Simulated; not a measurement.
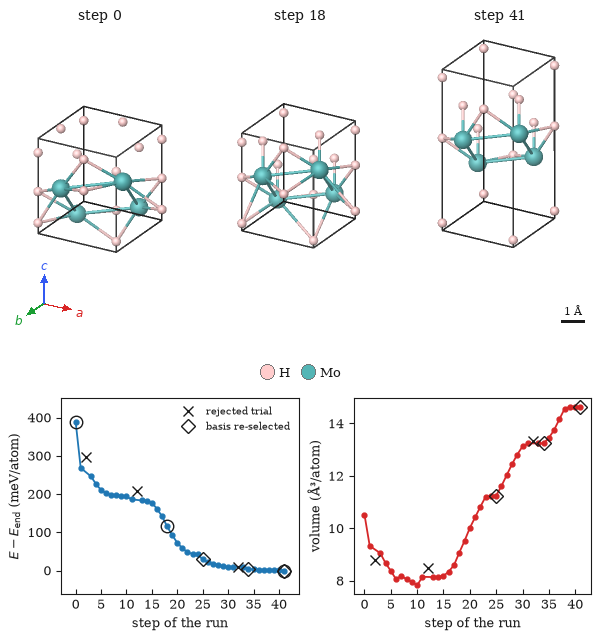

Frames of a relaxation of a crystal of Mo₂H₅ (a generated structure, set up in P4mm) (coarse preliminary run), marked on the history of the run. A ball-and-stick model of the cell of the calculation, seen from a free direction.

All numbers below come from DFT PBE, scalar-relativistic, plane waves, PAW.

Input file:
```yaml
crystal:
  lattice:
    - [4.00115061, 0.0, 0.0]
    - [0.0, 4.00115061, 0.0]
    - [0.0, 0.0, 4.60320724]
  atoms:
    - { symbol: H, position: [0.0, 0.0, 0.11117208] }
    - { symbol: H, position: [0.0, 0.0, 0.4407222] }
    - { symbol: H, position: [0.0, 0.0, 0.85047528] }
    - { symbol: H, position: [0.0, 0.5, 0.93453557] }
    - { symbol: H, position: [0.5, 0.0, 0.93453557] }
    - { symbol: Mo, position: [0.0, 0.5, 0.30540154] }
    - { symbol: Mo, position: [0.5, 0.0, 0.30540154] }
basis:
  ecutwfc: 420
kpoints:
  mp_grid: { grid: [4, 4, 4] }
hamiltonian:
  xc: pbe
scf:
  occupations: { method: gaussian, width: 0.1 }
  lower_state_search: "off"
output:
  forces: true
  stress: true
  eigenvalues: true
relax:
  adjacent_minimum: "off"
  f_tol: 0.04
  max_steps: 70
  cell: { stress_tol: 0.4 }
```

Command:
```bash
dft run input.yaml --threads 1 --pin off --max-ram 2560MiB --backend cpu --events-out ev --progress --plain --runs-dir out
```

What happens along the run?

Answer. The largest moves relative to the cell, 1.95 Å, are those of H4 and H5. H4 goes along −c. Largest moves by element: H 1.95 Å, Mo 1.30 Å. Cell: a = b 4.001 → 3.624 Å (−9.4 %), c 4.603 → 7.804 Å (+69.5 %). Volume +39.1 %. Some distances before and after: H4–Mo6 1.707 → 6.142 Å, H1–Mo6 2.191 → 3.787 Å, H4–Mo6 (another image) 2.896 → 1.662 Å, H1–H3 1.200 → 0.753 Å. New near contacts form: H1–H3 (1.20 → 0.75 Å), H4–Mo6 (another periodic image) (2.90 → 1.66 Å), H5–Mo7 (another periodic image) (2.90 → 1.66 Å). Near contacts open: H1–Mo6 (2.19 → 3.79 Å), H1–Mo7 (2.19 → 3.79 Å), H4–Mo6 (1.71 → 6.14 Å), H5–Mo7 (1.71 → 6.14 Å). Among the angles between lasting bonds that change: Mo6–H2–Mo6 145.4° → 133.0°, H2–Mo6–H2 145.4° → 133.0°, Mo6–H2–Mo7 84.9° → 80.8°. The space group stays P4mm (No. 99). Over 35 accepted moves (41 points after the start) the energy falls by 390 meV per atom. Largest force component: 1.2 eV/Å at the start, 0.0099 eV/Å at the end. Pressure: −13.64 GPa at the start and −0.01 GPa at the end. The line search rejected the trial steps at points 2, 12, 32 of the run, counted from 0. The SCF was repeated 3 times at an unchanged geometry on a basis and grid sized afresh for the cell, which shifted the energy by 14.1 meV per atom at most. Energy changes below include the shifts from bases selected anew. From step 0 to 18: H atoms move most (0.79 Å), volume −13.8 %, energy −274 meV per atom. From step 18 to 41: H atoms move most (0.64 Å), volume +61.4 %, energy −115 meV per atom.

| step | E − E(0), meV/atom | largest force component, eV/Å | pressure, GPa | volume, Å³/atom | note |
| --- | --- | --- | --- | --- | --- |
| 0 | 0.00 | 1.1957 | -13.64 | 10.528 |  |
| 1 | -121.22 | 0.9413 | -4.02 | 9.330 |  |
| 2 | -93.66 | 5.5762 | 4.47 | 8.782 | rejected |
| 3 | -143.09 | 0.6800 | -2.83 | 9.054 |  |
| 4 | -163.14 | 0.2801 | 0.09 | 8.677 |  |
| 5 | -178.98 | 0.5426 | 0.85 | 8.376 |  |
| 6 | -187.63 | 0.9950 | 2.89 | 8.057 |  |
| 7 | -191.54 | 0.2114 | -1.25 | 8.196 |  |
| 8 | -192.76 | 0.2368 | 0.45 | 8.050 |  |
| 9 | -193.92 | 0.1702 | 0.99 | 7.960 |  |
| 10 | -195.95 | 0.2915 | 2.25 | 7.823 |  |
| 12 | -181.27 | 0.4650 | -5.35 | 8.505 | rejected |
| 13 | -206.28 | 0.0981 | 0.11 | 8.140 |  |
| 15 | -212.27 | 0.3306 | 0.91 | 8.184 |  |
| 17 | -247.79 | 0.2997 | 5.68 | 8.597 |  |
| 18 | -274.25 | 0.3165 | 3.28 | 9.073 |  |
| 20 | -317.27 | 0.1681 | 2.09 | 10.013 |  |
| 21 | -331.34 | 0.2069 | 1.73 | 10.419 |  |
| 23 | -346.41 | 0.0457 | 0.09 | 11.206 |  |
| 25 | -360.64 | 0.0643 | 1.36 | 11.246 | same geometry, new basis |
| 26 | -367.86 | 0.0269 | 1.02 | 11.615 |  |
| 28 | -374.65 | 0.8161 | -0.76 | 12.444 |  |
| 30 | -380.14 | 0.0196 | 0.00 | 13.124 |  |
| 31 | -380.03 | 0.1038 | 0.16 | 13.239 |  |
| 33 | -380.07 | 0.0020 | 0.02 | 13.242 |  |
| 34 | -385.69 | 0.0290 | 0.30 | 13.242 | same geometry, new basis |
| 36 | -387.33 | 0.0242 | 0.21 | 13.752 |  |
| 38 | -387.72 | 0.0427 | 0.11 | 14.564 |  |
| 39 | -387.65 | 0.0481 | -0.04 | 14.634 |  |
| 41 | -389.53 | 0.0099 | -0.01 | 14.641 | same geometry, new basis |

Limits of the set-up: the k-point mesh may be coarse for a cell with partly filled bands.

Timing: the PBE cell relaxation behind this (7 atoms in its input) needed 2.6 min (wall time) on one thread of Intel Xeon at 2.7 GHz, with a peak memory of 0.38 GiB. The host was shared, so the time is rough. The program was a development build.
